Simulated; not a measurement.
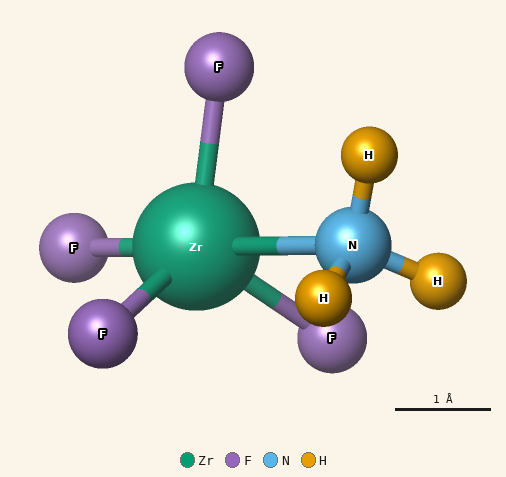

**Figure 1.** The input geometry (ball-and-stick view, seen at a tilt). Sticks mark near contacts. Bond lengths as drawn: F–Zr 1.91 to 1.92 Å, H–N 1.02 Å and N–Zr 2.45 Å.

**Run report: ZrNH$_{3}$F$_{4}$, molecular dynamics (part 1 of 4)**

The run: molecular dynamics of ZrNH$_{3}$F$_{4}$. Method and program: RKS CAM-B3LYP-D4/def2-SVP.

It belongs to a series of runs on one base structure; here: dynamics from the highest image of the converged band.

Output:
```
Engine: dft, aarch64-unknown-linux-gnu
Functional definition: CAM-B3LYP
  parameter alpha = 0.19
  parameter beta = 0.46
  parameter omega = 0.33/bohr
  parameter ac = 0.81
  exchange = (1 - alpha - beta)*b88_x + beta*b88_x_sr(omega) + alpha*exact_x + beta*exact_x_lr(omega)
  correlation = (1 - ac)*vwn5_c + ac*lyp_c
1233 factors; integrals over basis functions are off by at most 5.3e-4 eV
338 factors; integrals over basis functions are off by at most 8.6e-7 eV
mean field evaluation 1: about -13672.7931 eV, gradient 7.9e1 eV
mean field evaluation 2: about -13656.8301 eV, gradient 1.3e2 eV
mean field evaluation 4: about -13683.3587 eV, gradient 3.8e0 eV
mean field evaluation 8: about -13683.4262 eV, gradient 1.0e-1 eV
mean field evaluation 16: about -13683.4262 eV, gradient 6.8e-6 eV
mean field -13683.42624758 eV, -502.8566396393 hartree, gradient 6.8e-6 eV, S^2 0.000000; 0 other end points of the search recorded, 0 dependent functions left out
the calculation of the forces begins
reference -13683.42640853 eV, -502.8566455540 hartree; 29, 29 occupied and 87, 87 virtual orbitals, 1233 factors
md step     0: t =     0.00 fs  T =   300.0 K  F+E_penalty+E_count = -13683.57237985 eV  E_kin = 0.271446 eV  conserved = -13683.30093386 eV  (27 SCF iters)
these checks for a lower state are left out or cut short: starts, cluster_reference, orbital_swaps, neighbouring_geometries, increment
1233 factors; integrals over basis functions are off by at most 5.3e-4 eV
338 factors; integrals over basis functions are off by at most 8.6e-7 eV
mean field -13683.42276357 eV, -502.8565116041 hartree, gradient 5.6e-6 eV, S^2 0.000000; 0 other end points of the search recorded, 0 dependent functions left out
the calculation of the forces begins
reference -13683.42292460 eV, -502.8565175219 hartree; 29, 29 occupied and 87, 87 virtual orbitals, 1233 factors
md step     1: t =     0.50 fs  T =   296.1 K  F+E_penalty+E_count = -13683.56877024 eV  E_kin = 0.267890 eV  conserved = -13683.30088051 eV  (33 SCF iters, 3 dispersion substeps)
[... from here on the SCF iterations and repeated set-up lines of each step are left out, up to the last step ...]
md step     2: t =     1.00 fs  T =   285.0 K  F+E_penalty+E_count = -13683.55862677 eV  E_kin = 0.257864 eV  conserved = -13683.30076232 eV  (33 SCF iters, 3 dispersion substeps)
md step     3: t =     1.50 fs  T =   268.7 K  F+E_penalty+E_count = -13683.54377929 eV  E_kin = 0.243161 eV  conserved = -13683.30061818 eV  (33 SCF iters, 3 dispersion substeps)
md step     4: t =     2.00 fs  T =   249.8 K  F+E_penalty+E_count = -13683.52649535 eV  E_kin = 0.226011 eV  conserved = -13683.30048480 eV  (33 SCF iters, 3 dispersion substeps)
md step     5: t =     2.50 fs  T =   230.4 K  F+E_penalty+E_count = -13683.50889781 eV  E_kin = 0.208511 eV  conserved = -13683.30038667 eV  (33 SCF iters, 3 dispersion substeps)
md step     6: t =     3.00 fs  T =   212.5 K  F+E_penalty+E_count = -13683.49256862 eV  E_kin = 0.192236 eV  conserved = -13683.30033242 eV  (25 SCF iters, 3 dispersion substeps)
md step     7: t =     3.50 fs  T =   196.8 K  F+E_penalty+E_count = -13683.47840146 eV  E_kin = 0.178085 eV  conserved = -13683.30031634 eV  (25 SCF iters, 3 dispersion substeps)
md step     8: t =     4.00 fs  T =   183.9 K  F+E_penalty+E_count = -13683.46669008 eV  E_kin = 0.166369 eV  conserved = -13683.30032125 eV  (25 SCF iters, 3 dispersion substeps)
md step     9: t =     4.50 fs  T =   173.6 K  F+E_penalty+E_count = -13683.45739929 eV  E_kin = 0.157075 eV  conserved = -13683.30032474 eV  (26 SCF iters, 3 dispersion substeps)
md step    10: t =     5.00 fs  T =   166.0 K  F+E_penalty+E_count = -13683.45052015 eV  E_kin = 0.150213 eV  conserved = -13683.30030733 eV  (26 SCF iters, 3 dispersion substeps)
md step    11: t =     5.50 fs  T =   161.5 K  F+E_penalty+E_count = -13683.44636372 eV  E_kin = 0.146099 eV  conserved = -13683.30026493 eV  (26 SCF iters, 3 dispersion substeps)
md step    12: t =     6.00 fs  T =   160.7 K  F+E_penalty+E_count = -13683.44561066 eV  E_kin = 0.145394 eV  conserved = -13683.30021660 eV  (26 SCF iters, 3 dispersion substeps)
md step    13: t =     6.50 fs  T =   164.5 K  F+E_penalty+E_count = -13683.44900407 eV  E_kin = 0.148804 eV  conserved = -13683.30020021 eV  (26 SCF iters, 3 dispersion substeps)
md step    14: t =     7.00 fs  T =   173.0 K  F+E_penalty+E_count = -13683.45676801 eV  E_kin = 0.156517 eV  conserved = -13683.30025146 eV  (25 SCF iters, 3 dispersion substeps)
md step    15: t =     7.50 fs  T =   185.3 K  F+E_penalty+E_count = -13683.46807368 eV  E_kin = 0.167696 eV  conserved = -13683.30037751 eV  (25 SCF iters, 3 dispersion substeps)
md step    16: t =     8.00 fs  T =   199.4 K  F+E_penalty+E_count = -13683.48094052 eV  E_kin = 0.180394 eV  conserved = -13683.30054667 eV  (25 SCF iters, 3 dispersion substeps)
md step    17: t =     8.50 fs  T =   212.2 K  F+E_penalty+E_count = -13683.49272327 eV  E_kin = 0.192019 eV  conserved = -13683.30070395 eV  (33 SCF iters, 3 dispersion substeps)
md step    18: t =     9.00 fs  T =   221.2 K  F+E_penalty+E_count = -13683.50095053 eV  E_kin = 0.200149 eV  conserved = -13683.30080157 eV  (33 SCF iters, 3 dispersion substeps)
md step    19: t =     9.50 fs  T =   224.6 K  F+E_penalty+E_count = -13683.50406099 eV  E_kin = 0.203240 eV  conserved = -13683.30082147 eV  (28 SCF iters, 3 dispersion substeps)
md step    20: t =    10.00 fs  T =   222.1 K  F+E_penalty+E_count = -13683.50169745 eV  E_kin = 0.200921 eV  conserved = -13683.30077654 eV  (33 SCF iters, 3 dispersion substeps)
md step    21: t =    10.50 fs  T =   214.2 K  F+E_penalty+E_count = -13683.49452688 eV  E_kin = 0.193831 eV  conserved = -13683.30069585 eV  (33 SCF iters, 3 dispersion substeps)
md step    22: t =    11.00 fs  T =   202.5 K  F+E_penalty+E_count = -13683.48379787 eV  E_kin = 0.183190 eV  conserved = -13683.30060803 eV  (33 SCF iters, 3 dispersion substeps)
md step    23: t =    11.50 fs  T =   188.3 K  F+E_penalty+E_count = -13683.47088973 eV  E_kin = 0.170358 eV  conserved = -13683.30053185 eV  (33 SCF iters, 3 dispersion substeps)
md step    24: t =    12.00 fs  T =   173.0 K  F+E_penalty+E_count = -13683.45700579 eV  E_kin = 0.156531 eV  conserved = -13683.30047517 eV  (34 SCF iters, 3 dispersion substeps)
md step    25: t =    12.50 fs  T =   157.6 K  F+E_penalty+E_count = -13683.44303934 eV  E_kin = 0.142602 eV  conserved = -13683.30043744 eV  (25 SCF iters, 3 dispersion substeps)
md step    26: t =    13.00 fs  T =   142.8 K  F+E_penalty+E_count = -13683.42957967 eV  E_kin = 0.129167 eV  conserved = -13683.30041220 eV  (25 SCF iters, 3 dispersion substeps)
md step    27: t =    13.50 fs  T =   128.9 K  F+E_penalty+E_count = -13683.41702151 eV  E_kin = 0.116633 eV  conserved = -13683.30038812 eV  (25 SCF iters, 3 dispersion substeps)
md step    28: t =    14.00 fs  T =   116.5 K  F+E_penalty+E_count = -13683.40575041 eV  E_kin = 0.105399 eV  conserved = -13683.30035185 eV  (25 SCF iters, 3 dispersion substeps)
md step    29: t =    14.50 fs  T =   106.2 K  F+E_penalty+E_count = -13683.39635211 eV  E_kin = 0.096058 eV  conserved = -13683.30029443 eV  (25 SCF iters, 3 dispersion substeps)
md step    30: t =    15.00 fs  T =    98.9 K  F+E_penalty+E_count = -13683.38974413 eV  E_kin = 0.089525 eV  conserved = -13683.30021960 eV  (26 SCF iters, 3 dispersion substeps)
md step    31: t =    15.50 fs  T =    96.1 K  F+E_penalty+E_count = -13683.38710370 eV  E_kin = 0.086955 eV  conserved = -13683.30014841 eV  (26 SCF iters, 3 dispersion substeps)
md step    32: t =    16.00 fs  T =    98.8 K  F+E_penalty+E_count = -13683.38953055 eV  E_kin = 0.089417 eV  conserved = -13683.30011361 eV  (25 SCF iters, 3 dispersion substeps)
md step    33: t =    16.50 fs  T =   107.6 K  F+E_penalty+E_count = -13683.39754310 eV  E_kin = 0.097401 eV  conserved = -13683.30014233 eV  (25 SCF iters, 3 dispersion substeps)
md step    34: t =    17.00 fs  T =   122.0 K  F+E_penalty+E_count = -13683.41066901 eV  E_kin = 0.110431 eV  conserved = -13683.30023810 eV  (26 SCF iters, 3 dispersion substeps)
md step    35: t =    17.50 fs  T =   140.4 K  F+E_penalty+E_count = -13683.42739503 eV  E_kin = 0.127019 eV  conserved = -13683.30037645 eV  (26 SCF iters, 3 dispersion substeps)
md step    36: t =    18.00 fs  T =   160.3 K  F+E_penalty+E_count = -13683.44554081 eV  E_kin = 0.145022 eV  conserved = -13683.30051832 eV  (33 SCF iters, 3 dispersion substeps)
md step    37: t =    18.50 fs  T =   179.3 K  F+E_penalty+E_count = -13683.46285768 eV  E_kin = 0.162227 eV  conserved = -13683.30063100 eV  (34 SCF iters, 3 dispersion substeps)
md step    38: t =    19.00 fs  T =   195.4 K  F+E_penalty+E_count = -13683.47754320 eV  E_kin = 0.176843 eV  conserved = -13683.30070039 eV  (34 SCF iters, 3 dispersion substeps)
md step    39: t =    19.50 fs  T =   207.5 K  F+E_penalty+E_count = -13683.48847867 eV  E_kin = 0.187749 eV  conserved = -13683.30072955 eV  (28 SCF iters, 3 dispersion substeps)
md step    40: t =    20.00 fs  T =   214.9 K  F+E_penalty+E_count = -13683.49519995 eV  E_kin = 0.194471 eV  conserved = -13683.30072920 eV  (33 SCF iters, 3 dispersion substeps)
md step    41: t =    20.50 fs  T =   217.8 K  F+E_penalty+E_count = -13683.49773570 eV  E_kin = 0.197026 eV  conserved = -13683.30070977 eV  (33 SCF iters, 3 dispersion substeps)
md step    42: t =    21.00 fs  T =   216.3 K  F+E_penalty+E_count = -13683.49643477 eV  E_kin = 0.195756 eV  conserved = -13683.30067904 eV  (33 SCF iters, 3 dispersion substeps)
md step    43: t =    21.50 fs  T =   211.3 K  F+E_penalty+E_count = -13683.49183015 eV  E_kin = 0.191188 eV  conserved = -13683.30064265 eV  (33 SCF iters, 3 dispersion substeps)
md step    44: t =    22.00 fs  T =   203.3 K  F+E_penalty+E_count = -13683.48454012 eV  E_kin = 0.183936 eV  conserved = -13683.30060411 eV  (33 SCF iters, 3 dispersion substeps)
md step    45: t =    22.50 fs  T =   193.0 K  F+E_penalty+E_count = -13683.47521093 eV  E_kin = 0.174648 eV  conserved = -13683.30056323 eV  (33 SCF iters, 3 dispersion substeps)
md step    46: t =    23.00 fs  T =   181.3 K  F+E_penalty+E_count = -13683.46452288 eV  E_kin = 0.164008 eV  conserved = -13683.30051496 eV  (34 SCF iters, 3 dispersion substeps)
md step    47: t =    23.50 fs  T =   168.9 K  F+E_penalty+E_count = -13683.45326983 eV  E_kin = 0.152818 eV  conserved = -13683.30045210 eV  (34 SCF iters, 3 dispersion substeps)
md step    48: t =    24.00 fs  T =   157.0 K  F+E_penalty+E_count = -13683.44246648 eV  E_kin = 0.142094 eV  conserved = -13683.30037201 eV  (34 SCF iters, 3 dispersion substeps)
md step    49: t =    24.50 fs  T =   147.1 K  F+E_penalty+E_count = -13683.43337812 eV  E_kin = 0.133094 eV  conserved = -13683.30028446 eV  (25 SCF iters, 3 dispersion substeps)
md step    50: t =    25.00 fs  T =   140.5 K  F+E_penalty+E_count = -13683.42736217 eV  E_kin = 0.127149 eV  conserved = -13683.30021270 eV  (26 SCF iters, 3 dispersion substeps)
md step    51: t =    25.50 fs  T =   138.5 K  F+E_penalty+E_count = -13683.42551324 eV  E_kin = 0.125330 eV  conserved = -13683.30018334 eV  (26 SCF iters, 3 dispersion substeps)
md step    52: t =    26.00 fs  T =   141.5 K  F+E_penalty+E_count = -13683.42826618 eV  E_kin = 0.128056 eV  conserved = -13683.30020983 eV  (26 SCF iters, 3 dispersion substeps)
md step    53: t =    26.50 fs  T =   149.1 K  F+E_penalty+E_count = -13683.43520167 eV  E_kin = 0.134919 eV  conserved = -13683.30028226 eV  (26 SCF iters, 3 dispersion substeps)
md step    54: t =    27.00 fs  T =   160.1 K  F+E_penalty+E_count = -13683.44519683 eV  E_kin = 0.144822 eV  conserved = -13683.30037435 eV  (34 SCF iters, 3 dispersion substeps)
md step    55: t =    27.50 fs  T =   172.8 K  F+E_penalty+E_count = -13683.45681685 eV  E_kin = 0.156355 eV  conserved = -13683.30046227 eV  (33 SCF iters, 3 dispersion substeps)
md step    56: t =    28.00 fs  T =   185.8 K  F+E_penalty+E_count = -13683.46867720 eV  E_kin = 0.168139 eV  conserved = -13683.30053798 eV  (33 SCF iters, 3 dispersion substeps)
md step    57: t =    28.50 fs  T =   197.8 K  F+E_penalty+E_count = -13683.47957984 eV  E_kin = 0.178974 eV  conserved = -13683.30060597 eV  (28 SCF iters, 3 dispersion substeps)
md step    58: t =    29.00 fs  T =   207.5 K  F+E_penalty+E_count = -13683.48846055 eV  E_kin = 0.187790 eV  conserved = -13683.30067034 eV  (33 SCF iters, 3 dispersion substeps)
md step    59: t =    29.50 fs  T =   214.0 K  F+E_penalty+E_count = -13683.49433579 eV  E_kin = 0.193610 eV  conserved = -13683.30072532 eV  (33 SCF iters, 3 dispersion substeps)
md step    60: t =    30.00 fs  T =   216.2 K  F+E_penalty+E_count = -13683.49638524 eV  E_kin = 0.195627 eV  conserved = -13683.30075813 eV  (33 SCF iters, 3 dispersion substeps)
md step    61: t =    30.50 fs  T =   213.7 K  F+E_penalty+E_count = -13683.49413253 eV  E_kin = 0.193373 eV  conserved = -13683.30075926 eV  (33 SCF iters, 3 dispersion substeps)
md step    62: t =    31.00 fs  T =   206.5 K  F+E_penalty+E_count = -13683.48758088 eV  E_kin = 0.186851 eV  conserved = -13683.30072944 eV  (33 SCF iters, 3 dispersion substeps)
md step    63: t =    31.50 fs  T =   195.1 K  F+E_penalty+E_count = -13683.47720188 eV  E_kin = 0.176524 eV  conserved = -13683.30067819 eV  (33 SCF iters, 3 dispersion substeps)
md step    64: t =    32.00 fs  T =   180.3 K  F+E_penalty+E_count = -13683.46379481 eV  E_kin = 0.163178 eV  conserved = -13683.30061699 eV  (33 SCF iters, 3 dispersion substeps)
md step    65: t =    32.50 fs  T =   163.3 K  F+E_penalty+E_count = -13683.44831572 eV  E_kin = 0.147763 eV  conserved = -13683.30055283 eV  (33 SCF iters, 3 dispersion substeps)
md step    66: t =    33.00 fs  T =   145.1 K  F+E_penalty+E_count = -13683.43176970 eV  E_kin = 0.131283 eV  conserved = -13683.30048718 eV  (34 SCF iters, 3 dispersion substeps)
md step    67: t =    33.50 fs  T =   126.8 K  F+E_penalty+E_count = -13683.41518521 eV  E_kin = 0.114766 eV  conserved = -13683.30041951 eV  (34 SCF iters, 3 dispersion substeps)
md step    68: t =    34.00 fs  T =   109.7 K  F+E_penalty+E_count = -13683.39961669 eV  E_kin = 0.099264 eV  conserved = -13683.30035276 eV  (25 SCF iters, 3 dispersion substeps)
md step    69: t =    34.50 fs  T =    94.8 K  F+E_penalty+E_count = -13683.38610071 eV  E_kin = 0.085806 eV  conserved = -13683.30029431 eV  (25 SCF iters, 3 dispersion substeps)
md step    70: t =    35.00 fs  T =    83.2 K  F+E_penalty+E_count = -13683.37554832 eV  E_kin = 0.075297 eV  conserved = -13683.30025166 eV  (25 SCF iters, 3 dispersion substeps)
md step    71: t =    35.50 fs  T =    75.6 K  F+E_penalty+E_count = -13683.36863684 eV  E_kin = 0.068411 eV  conserved = -13683.30022630 eV  (25 SCF iters, 3 dispersion substeps)
md step    72: t =    36.00 fs  T =    72.5 K  F+E_penalty+E_count = -13683.36578486 eV  E_kin = 0.065571 eV  conserved = -13683.30021343 eV  (25 SCF iters, 3 dispersion substeps)
md step    73: t =    36.50 fs  T =    74.0 K  F+E_penalty+E_count = -13683.36721054 eV  E_kin = 0.067000 eV  conserved = -13683.30021018 eV  (24 SCF iters, 3 dispersion substeps)
md step    74: t =    37.00 fs  T =    80.4 K  F+E_penalty+E_count = -13683.37295801 eV  E_kin = 0.072734 eV  conserved = -13683.30022403 eV  (24 SCF iters, 3 dispersion substeps)
md step    75: t =    37.50 fs  T =    91.2 K  F+E_penalty+E_count = -13683.38277626 eV  E_kin = 0.082505 eV  conserved = -13683.30027121 eV  (24 SCF iters, 3 dispersion substeps)
md step    76: t =    38.00 fs  T =   105.6 K  F+E_penalty+E_count = -13683.39588669 eV  E_kin = 0.095524 eV  conserved = -13683.30036230 eV  (24 SCF iters, 3 dispersion substeps)
md step    77: t =    38.50 fs  T =   122.0 K  F+E_penalty+E_count = -13683.41084586 eV  E_kin = 0.110358 eV  conserved = -13683.30048802 eV  (28 SCF iters, 3 dispersion substeps)
md step    78: t =    39.00 fs  T =   138.2 K  F+E_penalty+E_count = -13683.42570187 eV  E_kin = 0.125082 eV  conserved = -13683.30061953 eV  (33 SCF iters, 3 dispersion substeps)
md step    79: t =    39.50 fs  T =   152.2 K  F+E_penalty+E_count = -13683.43843790 eV  E_kin = 0.137715 eV  conserved = -13683.30072299 eV  (33 SCF iters, 3 dispersion substeps)
md step    80: t =    40.00 fs  T =   162.1 K  F+E_penalty+E_count = -13683.44748530 eV  E_kin = 0.146709 eV  conserved = -13683.30077680 eV  (33 SCF iters, 3 dispersion substeps)
md step    81: t =    40.50 fs  T =   167.2 K  F+E_penalty+E_count = -13683.45205319 eV  E_kin = 0.151274 eV  conserved = -13683.30077877 eV  (33 SCF iters, 3 dispersion substeps)
md step    82: t =    41.00 fs  T =   167.4 K  F+E_penalty+E_count = -13683.45216454 eV  E_kin = 0.151423 eV  conserved = -13683.30074149 eV  (33 SCF iters, 3 dispersion substeps)
md step    83: t =    41.50 fs  T =   163.3 K  F+E_penalty+E_count = -13683.44846441 eV  E_kin = 0.147782 eV  conserved = -13683.30068208 eV  (33 SCF iters, 3 dispersion substeps)
md step    84: t =    42.00 fs  T =   156.2 K  F+E_penalty+E_count = -13683.44194823 eV  E_kin = 0.141333 eV  conserved = -13683.30061505 eV  (33 SCF iters, 3 dispersion substeps)
md step    85: t =    42.50 fs  T =   147.2 K  F+E_penalty+E_count = -13683.43372321 eV  E_kin = 0.133172 eV  conserved = -13683.30055072 eV  (33 SCF iters, 3 dispersion substeps)
md step    86: t =    43.00 fs  T =   137.4 K  F+E_penalty+E_count = -13683.42483257 eV  E_kin = 0.124335 eV  conserved = -13683.30049751 eV  (25 SCF iters, 3 dispersion substeps)
md step    87: t =    43.50 fs  T =   127.8 K  F+E_penalty+E_count = -13683.41611681 eV  E_kin = 0.115654 eV  conserved = -13683.30046293 eV  (25 SCF iters, 3 dispersion substeps)
md step    88: t =    44.00 fs  T =   119.0 K  F+E_penalty+E_count = -13683.40810502 eV  E_kin = 0.107656 eV  conserved = -13683.30044932 eV  (25 SCF iters, 3 dispersion substeps)
md step    89: t =    44.50 fs  T =   111.1 K  F+E_penalty+E_count = -13683.40099987 eV  E_kin = 0.100553 eV  conserved = -13683.30044668 eV  (25 SCF iters, 3 dispersion substeps)
md step    90: t =    45.00 fs  T =   104.4 K  F+E_penalty+E_count = -13683.39485303 eV  E_kin = 0.094421 eV  conserved = -13683.30043169 eV  (26 SCF iters, 3 dispersion substeps)
md step    91: t =    45.50 fs  T =    99.0 K  F+E_penalty+E_count = -13683.38993077 eV  E_kin = 0.089551 eV  conserved = -13683.30037998 eV  (26 SCF iters, 3 dispersion substeps)
md step    92: t =    46.00 fs  T =    95.9 K  F+E_penalty+E_count = -13683.38707151 eV  E_kin = 0.086783 eV  conserved = -13683.30028890 eV  (26 SCF iters, 3 dispersion substeps)
md step    93: t =    46.50 fs  T =    96.7 K  F+E_penalty+E_count = -13683.38770287 eV  E_kin = 0.087512 eV  conserved = -13683.30019130 eV  (25 SCF iters, 3 dispersion substeps)
md step    94: t =    47.00 fs  T =   103.0 K  F+E_penalty+E_count = -13683.39332332 eV  E_kin = 0.093179 eV  conserved = -13683.30014415 eV  (25 SCF iters, 3 dispersion substeps)
md step    95: t =    47.50 fs  T =   115.4 K  F+E_penalty+E_count = -13683.40463664 eV  E_kin = 0.104444 eV  conserved = -13683.30019263 eV  (25 SCF iters, 3 dispersion substeps)
md step    96: t =    48.00 fs  T =   133.2 K  F+E_penalty+E_count = -13683.42087305 eV  E_kin = 0.120536 eV  conserved = -13683.30033687 eV  (25 SCF iters, 3 dispersion substeps)
md step    97: t =    48.50 fs  T =   153.9 K  F+E_penalty+E_count = -13683.43978729 eV  E_kin = 0.139258 eV  conserved = -13683.30052901 eV  (28 SCF iters, 3 dispersion substeps)
md step    98: t =    49.00 fs  T =   174.3 K  F+E_penalty+E_count = -13683.45838011 eV  E_kin = 0.157678 eV  conserved = -13683.30070225 eV  (33 SCF iters, 3 dispersion substeps)
md step    99: t =    49.50 fs  T =   191.3 K  F+E_penalty+E_count = -13683.47391739 eV  E_kin = 0.173110 eV  conserved = -13683.30080716 eV  (33 SCF iters, 3 dispersion substeps)
md step   100: t =    50.00 fs  T =   203.2 K  F+E_penalty+E_count = -13683.48470343 eV  E_kin = 0.183873 eV  conserved = -13683.30083015 eV  (33 SCF iters, 3 dispersion substeps)
md step   101: t =    50.50 fs  T =   209.5 K  F+E_penalty+E_count = -13683.49031659 eV  E_kin = 0.189528 eV  conserved = -13683.30078863 eV  (33 SCF iters, 3 dispersion substeps)
md step   102: t =    51.00 fs  T =   210.7 K  F+E_penalty+E_count = -13683.49136005 eV  E_kin = 0.190646 eV  conserved = -13683.30071437 eV  (33 SCF iters, 3 dispersion substeps)
md step   103: t =    51.50 fs  T =   208.1 K  F+E_penalty+E_count = -13683.48896947 eV  E_kin = 0.188331 eV  conserved = -13683.30063890 eV  (33 SCF iters, 3 dispersion substeps)
md step   104: t =    52.00 fs  T =   203.1 K  F+E_penalty+E_count = -13683.48431172 eV  E_kin = 0.183727 eV  conserved = -13683.30058508 eV  (33 SCF iters, 3 dispersion substeps)
```

Timing: the CAM-B3LYP-D4/def2-SVP dynamics run behind this (9 atoms in its input) took 7.2 min (wall time) on 4 threads of Arm Neoverse V1, with a peak memory of 0.33 GiB. Launch command: `dft run input.yaml --threads 4 --pin off --max-ram 5120MiB --backend cpu --events-out ev --progress --plain --runs-dir out`. The host was shared with other jobs. The program was a development build.
